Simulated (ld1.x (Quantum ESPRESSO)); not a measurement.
# Molybdenum: generating and testing an ultrasoft potential

Aim: build the potential from the settings below, then test how well it stands in for the atom: other configurations, scattering, ghost states and the plane-wave cutoff that it needs.

Method: ld1.x (Quantum ESPRESSO) 7.5, PBE, scalar-relativistic.

### 1 The design

Typed settings, in words:

| Quantity | Value |
| --- | --- |
| element | molybdenum (Mo, Z = 42) |
| type | ultrasoft |
| frozen core | [Ar] 3d10 |
| valence charge | 14 |
| reference configuration | 4s2 4p6 4d5 5s1 5p0 |
| partial waves | 4s (bound): rcut 1.60, rcutus 2.10 bohr; 5s (bound): rcut 1.60, rcutus 2.10 bohr; 4p (bound): rcut 1.90, rcutus 2.45 bohr; 5p (bound, empty): rcut 1.90, rcutus 2.45 bohr; 4d (bound): rcut 2.10, rcutus 2.90 bohr; 4d channel at 1.3 Ry: rcut 2.10, rcutus 2.90 bohr |
| local potential | all-electron potential smoothed inside 1.80 bohr (lloc = -1) |
| core correction | a·sin(br)/r model core inside 2.15 bohr |
| augmentation charge | PSQ, inside the norm-conserving radii |

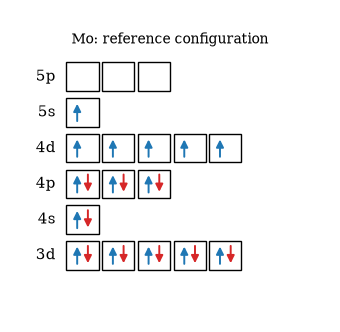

The outer shells as boxes. The arrows follow Hund's rule for the drawing; the calculation itself is spin-unpolarised.

An earlier all-electron run gives the scale for the radii.

All-electron outer shells of the reference configuration (PBE, scalar-relativistic, ld1.x):

| shell | level (eV) | outermost node (bohr) | outermost maximum (bohr) |
| --- | --- | --- | --- |
| 3p | -379.25 | 0.17 | 0.38 |
| 3d | -220.98 | – | 0.32 |
| 4s | -64.35 | 0.51 | 0.99 |
| 4p | -38.49 | 0.52 | 1.08 |
| 5s | -4.09 | 1.34 | 2.93 |
| 4d | -3.75 | 0.53 | 1.38 |
| 5p | -1.04 | 1.54 | 4.11 |

### 2 The generation run

File Mo.in:

```
 &input
   title='Mo', zed=42., rel=1, dft='PBE', iswitch=3,
   config='[Kr] 4d5 5s1 5p0',
   nld=3, rlderiv=3.15, eminld=-7.0, emaxld=5.0, deld=0.02
 /
 &inputp
   pseudotype=3, tm=.true., lloc=-1, rcloc=1.80,
   nlcc=.true., rcore=2.15,
   which_augfun='PSQ', rmatch_augfun_nc=.true.,
   file_pseudopw='Mo.UPF', file_wfcaegen='ae.wfc', file_wfcncgen='nc.wfc', file_beta='beta', file_chi='chi', file_wfcusgen='us.wfc'
 /
6
4S  1  0   2.00   0.00  1.60  2.10  0.0
5S  2  0   1.00   0.00  1.60  2.10  0.0
4P  2  1   6.00   0.00  1.90  2.45  0.0
5P  3  1   0.00   0.00  1.90  2.45  0.0
4D  3  2   5.00   0.00  2.10  2.90  0.0
4D  3  2   0.00   1.30  2.10  2.90  0.0
 &test
   configts(1)='4s2 4p6 4d5 5s1 5p0'
 /
```

Started as:

```
$ ld1.x < Mo.in > Mo.out
```

What the program wrote to Mo.out (without the banner and most projector matrices):

```text
     Program LD1 v.7.5
     --------------------------- All-electron run ----------------------------

     Mo
     scalar relativistic calculation

     atomic number is 42.00
     dft =PBE   lsd =0 sic =0 latt =0  beta=0.20 tr2=1.0E-14
     Exchange-correlation= PBE
                           (   1   4   3   4   0   0   0)
     mesh =1229 r(mesh) = 100.71859 a.u. xmin = -7.00 dx = 0.01250
     1 Ry =  13.60569312 eV, c = 137.03599908

     n l     nl                  e(Ry)          e(Ha)          e(eV)
     1 0     1S 1( 2.00)     -1456.9408      -728.4704    -19822.6900
     2 0     2S 1( 2.00)      -205.7692      -102.8846     -2799.6323
     2 1     2P 1( 6.00)      -183.9502       -91.9751     -2502.7696
     3 0     3S 1( 2.00)       -35.0245       -17.5123      -476.5332
     3 1     3P 1( 6.00)       -27.8740       -13.9370      -379.2445
     4 0     4S 1( 2.00)        -4.7294        -2.3647       -64.3466
     4 1     4P 1( 6.00)        -2.8286        -1.4143       -38.4852
     3 2     3D 1(10.00)       -16.2417        -8.1208      -220.9794
     4 2     4D 1( 5.00)        -0.2758        -0.1379        -3.7528
     5 0     5S 1( 1.00)        -0.3003        -0.1502        -4.0863
     5 1     5P 1( 0.00)        -0.0767        -0.0383        -1.0434

     final scf error:  3.0E-18 reached in  30 iterations

     Etot =   -8097.243804 Ry,   -4048.621902 Ha, -110168.614337 eV

     Ekin =    8348.961097 Ry,    4174.480548 Ha,  113593.402581 eV
     Encl =  -19514.479581 Ry,   -9757.239791 Ha, -265508.020635 eV
     Eh   =    3315.195666 Ry,    1657.597833 Ha,   45105.534870 eV
     Exc  =    -246.920985 Ry,    -123.460493 Ha,   -3359.531153 eV

     normalization and overlap integrals

     s(1S/1S) =  1.000000  <r> =   0.0352  <r2> =    0.0017  r(max) =   0.0229
     s(2S/2S) =  1.000000  <r> =   0.1537  <r2> =    0.0279  r(max) =   0.1303
     s(2P/2P) =  1.000000  <r> =   0.1340  <r2> =    0.0219  r(max) =   0.1041
     s(3S/3S) =  1.000000  <r> =   0.4289  <r2> =    0.2107  r(max) =   0.3819
     s(3P/3P) =  1.000000  <r> =   0.4306  <r2> =    0.2158  r(max) =   0.3771
     s(4S/4S) =  1.000000  <r> =   1.1075  <r2> =    1.3914  r(max) =   0.9874
     s(4P/4P) =  1.000000  <r> =   1.2378  <r2> =    1.7597  r(max) =   1.0777
     s(3D/3D) =  1.000000  <r> =   0.4153  <r2> =    0.2074  r(max) =   0.3246
     s(4D/4D) =  1.000000  <r> =   1.9997  <r2> =    5.0758  r(max) =   1.3838
     s(5S/5S) =  1.000000  <r> =   3.5954  <r2> =   14.9208  r(max) =   2.9295
     s(5P/5P) =  1.000000  <r> =   5.3883  <r2> =   34.4647  r(max) =   4.1055

     ------------------------ End of All-electron run ------------------------

     --------------------- Generating US pseudopotential ---------------------

      Generating local potential from pseudized AE potential:
      Matching radius rcloc =   1.8000

      Local pseudo, rcloc= 1.799 Estimated cut-off energy=     7.78 Ry

      Computing core charge for nlcc:

       r > 2.17 : true rho core
       r < 2.17 : rho core = a sin(br)/r    a=   0.00  b=   1.37

      Integrated core pseudo-charge :   0.00
      Wfc-us  4S rcutus= 2.090  Estimated cut-off energy=    13.05 Ry
      Wfc-us  5S rcutus= 2.090  Estimated cut-off energy=    26.68 Ry
      Wfc-us  4P rcutus= 2.429  Estimated cut-off energy=    14.94 Ry
      Wfc-us  5P rcutus= 2.429  Estimated cut-off energy=    28.07 Ry
      Wfc-us  4D rcutus= 2.893  Estimated cut-off energy=    14.00 Ry
      Wfc-us  4D rcutus= 2.893  Estimated cut-off energy=    12.18 Ry

     Q pseudized with Bessel functions
     Expected ecutrho=      99.1557 due to l1=  0   l2=  2

     ------------------- End of pseudopotential generation -------------------

     [... the all-electron block is printed once more ...]


     Computing logarithmic derivative in   3.13804
     Computing logarithmic derivative in   3.13804
     Computing the partial wave expansion
     R is outside the sphere for l=    0 j= 0.00
     R is outside the sphere for l=    0 j= 0.00
     R is outside the sphere for l=    1 j= 0.00
     R is outside the sphere for l=    1 j= 0.00
     R is outside the sphere for l=    2 j= 0.00
     R is outside the sphere for l=    2 j= 0.00

     ---------------------- Testing the pseudopotential ----------------------

     Mo
     scalar relativistic calculation

     atomic number is 42.00   valence charge is 14.00
     dft =PBE   lsd =0 sic =0 latt =0  beta=0.20 tr2=1.0E-14
     mesh =1229 r(mesh) = 100.71859 xmin = -7.00 dx = 0.01250

     n l     nl             e AE (Ry)        e PS (Ry)    De AE-PS (Ry)
     1 0     4S   1( 2.00)       -4.72938       -4.72936       -0.00002
     2 1     4P   1( 6.00)       -2.82861       -2.82859       -0.00002
     3 2     4D   1( 5.00)       -0.27582       -0.27582       -0.00001
     2 0     5S   1( 1.00)       -0.30034       -0.30033       -0.00000
     3 1     5P   1( 0.00)       -0.07669       -0.07669        0.00000

     eps = 7.5E-18  iter =  6

     Etot =   -8097.243804 Ry,   -4048.621902 Ha, -110168.614337 eV
     Etotps =  -137.284070 Ry,     -68.642035 Ha,   -1867.844922 eV

     Ekin =      20.218859 Ry,      10.109430 Ha,     275.091595 eV
     Encl =    -282.590130 Ry,    -141.295065 Ha,   -3844.834582 eV
     Ehrt =     113.771769 Ry,      56.885884 Ha,    1547.943775 eV
     Ecxc =     -15.256783 Ry,      -7.628392 Ha,    -207.579112 eV
     (Ecc =      -0.000019 Ry,      -0.000009 Ha,      -0.000258 eV)
     Epseu=      26.572215 Ry,      13.286108 Ha,     361.533403 eV

     ---------------------- End of pseudopotential test ----------------------
```

It took 1 s on 1 thread of Neoverse-V2, shared host. (Generation and the later configuration tests together.)

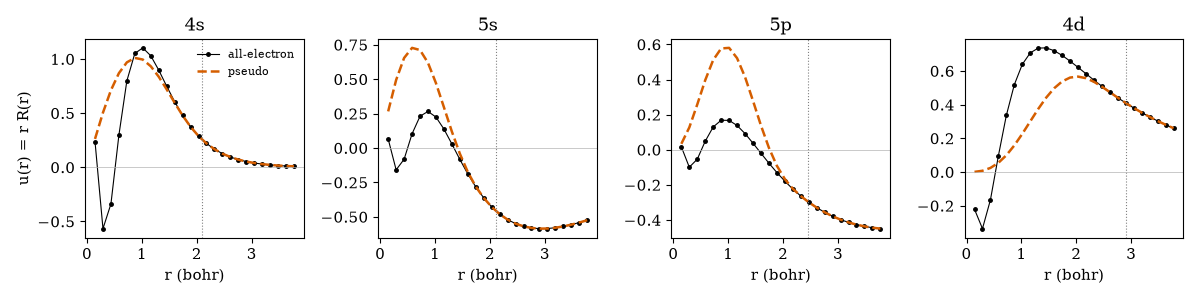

Bound waves of the atom and their pseudo partners (4s, 5s, 5p, 4d), with the matching radii dotted. The curves join 26 sampled radii, too few to resolve the innermost nodes.

### 3 Transferability test

File Mo.test.in:

```
 &input
   title='Mo', zed=42., rel=1, dft='PBE', iswitch=2,
   config='[Kr] 4d5 5s1 5p0'
 /
 &test
   file_pseudo='Mo.UPF', nconf=8,
   configts(1)='4s2 4p6 4d5 5s1 5p0',
   configts(2)='4s2 4p6 4d5 5s0 5p0',
   configts(3)='4s2 4p6 4d4 5s0 5p0',
   configts(4)='4s2 4p6 4d3 5s0 5p0',
   configts(5)='4s2 4p6 4d5 5s0 5p1',
   configts(6)='4s2 4p6 4d5 5s0.5 5p0',
   configts(7)='4s1 4p6 4d5 5s1 5p0',
   configts(8)='4s2 4p5 4d5 5s1 5p0'
 /
```

Started as:

```
$ ld1.x < Mo.test.in > Mo.test.out
```

Mo.test.out, the pseudopotential blocks, each with the warnings that came before it (excerpt; [...] marks lines left out):

```text
     ---------------------- Testing the pseudopotential ----------------------

     Mo
     scalar relativistic calculation

     atomic number is 42.00   valence charge is 14.00
     dft =PBE   lsd =0 sic =0 latt =0  beta=0.20 tr2=1.0E-14
     mesh =1229 r(mesh) = 100.71859 xmin = -7.00 dx = 0.01250

     n l     nl             e AE (Ry)        e PS (Ry)    De AE-PS (Ry)
     1 0     4S   1( 2.00)       -4.72938       -4.72936       -0.00002
     2 1     4P   1( 6.00)       -2.82861       -2.82859       -0.00002
     3 2     4D   1( 5.00)       -0.27582       -0.27582       -0.00001
     2 0     5S   1( 1.00)       -0.30034       -0.30033       -0.00000
     3 1     5P   1( 0.00)       -0.07669       -0.07669        0.00000

     eps = 7.5E-18  iter =  6

     Etot =   -8097.243804 Ry,   -4048.621902 Ha, -110168.614337 eV
     Etotps =  -137.284070 Ry,     -68.642035 Ha,   -1867.844922 eV

     Ekin =      20.218859 Ry,      10.109430 Ha,     275.091595 eV
     Encl =    -282.590130 Ry,    -141.295065 Ha,   -3844.834582 eV
     Ehrt =     113.771769 Ry,      56.885884 Ha,    1547.943775 eV
     Ecxc =     -15.256783 Ry,      -7.628392 Ha,    -207.579112 eV
     (Ecc =      -0.000019 Ry,      -0.000009 Ha,      -0.000258 eV)
     Epseu=      26.572215 Ry,      13.286108 Ha,     361.533403 eV

     ---------------------- End of pseudopotential test ----------------------

     Warning: n=2, l=1 expected 0 nodes, found 1
     ---------------------- Testing the pseudopotential ----------------------

     Mo
     [...]
     n l     nl             e AE (Ry)        e PS (Ry)    De AE-PS (Ry)
     1 0     4S   1( 2.00)       -5.22677       -5.22183       -0.00495
     2 1     4P   1( 6.00)       -3.32867       -3.32422       -0.00445
     3 2     4D   1( 5.00)       -0.76541       -0.76435       -0.00106
     2 0     5S   1( 0.00)       -0.72238       -0.72298        0.00060
     3 1     5P   1( 0.00)       -0.43422       -0.43636        0.00214

     eps = 5.4E-15  iter = 10

     Etot =   -8096.737397 Ry,   -4048.368698 Ha, -110161.724320 eV
     Etotps =  -136.777247 Ry,     -68.388624 Ha,   -1860.949253 eV
     dEtot_ae =       0.506407 Ry
     dEtot_ps =       0.506822 Ry,   Delta E=      -0.000415 Ry

     [...]
     ---------------------- End of pseudopotential test ----------------------
```

6 tests gave no usable energy difference (4s2 4p6 4d4 5s0 5p0; 4s2 4p6 4d3 5s0 5p0; 4s2 4p6 4d5 5s0 5p1; 4s2 4p6 4d5 5s0.5 5p0; others); the test run stopped with "negative rho".

Excitation and ionisation energies from 4s2 4p6 4d5 5s1 5p0, with the error of the potential. A star marks tests that logged a warning.

```tsv
valence configuration	charge	ΔE all-electron (eV)	error AE − PS (meV)
4s2 4p6 4d5 5s0 5p0 *	+1	6.890	-5.6
```

### 4 Scattering by logarithmic derivatives

Taken from the files of the generation run. The phase is arctan(r·u′/u) with u = r·R, unwrapped, with energies in Ry. A pole is an energy at which the radial function vanishes at the test radius. The pseudo phase is shifted by a multiple of π to meet the all-electron one at the reference energy. Levels narrower than the energy grid can be missing from the poles. Left out: p, where the overlap operator is not positive , so their phases aren't trusted. The last column is the largest difference on the grid between −1 and +1 Ry.

| channel | radius (bohr) | reference (Ry) | poles AE | poles PS | window around the reference with phases within 0.05 rad (Ry) | largest difference near zero (rad) |
| --- | --- | --- | --- | --- | --- | --- |
| s | 3.14 | -0.30 | -4.73, 1.17 | -4.73, 1.18 | below 3.4 | 0.000 |
| d | 3.14 | -0.28 | -0.04, 3.89 | -0.04, 3.63 | below 4.3 | 0.002 |

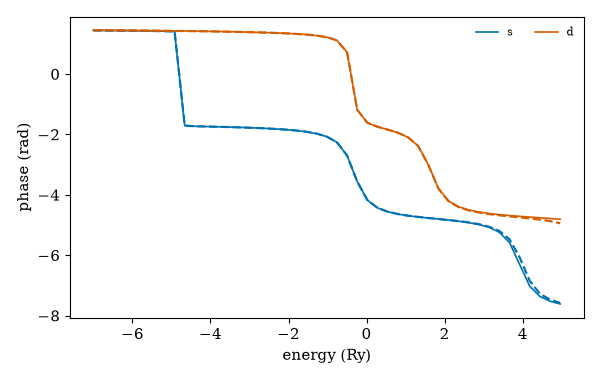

Phases by channel: all-electron solid, pseudo dashed.

### 5 Cutoff and ghost test in a Bessel basis

A separate test, outside the generator: the pseudo-atom's Hamiltonian at the reference potential is diagonalised in spherical Bessel functions j_l(qr) that vanish at 20 bohr, with q² up to the cutoff.

No cutoffs are read. The overlap operator is not positive in p (lowest eigenvalue -1.131), so the test is not defined there. The ghost test is not conclusive.

### 6 Summary of results

```
                                                quantity                                                                              value
                                                 cutoffs                                                                     not determined
                                            bound ghosts                                                                     not determined
                            largest test error (AE − PS)  -5.6 meV, for 4s2 4p6 4d5 5s0 5p0 (this test logged a warning) (6 tests unsolved)
largest phase difference near zero energy, channels read                                                                          0.002 rad
         lowest eigenvalue of the overlap (Bessel basis)                                                                         -1.131 (p)
               density cutoff estimated by the generator                                                                              99 Ry
```

In words: The overlap operator is not positive definite in p, so a plane-wave run would break down once the basis is large enough. The worst unpolarised test, 4s2 4p6 4d5 5s0 5p0, is off by 5.6 meV on 6.9 eV; by total energies transferability rates as good where solved. The test run broke off, so later configurations gave nothing; the verdict rests on few tests. No cutoffs are read. Ghosts could not be judged. Near zero energy the phases of the channels with partial waves that could be evaluated agree within 0.002 rad. All of this concerns the isolated atom, not yet a solid.
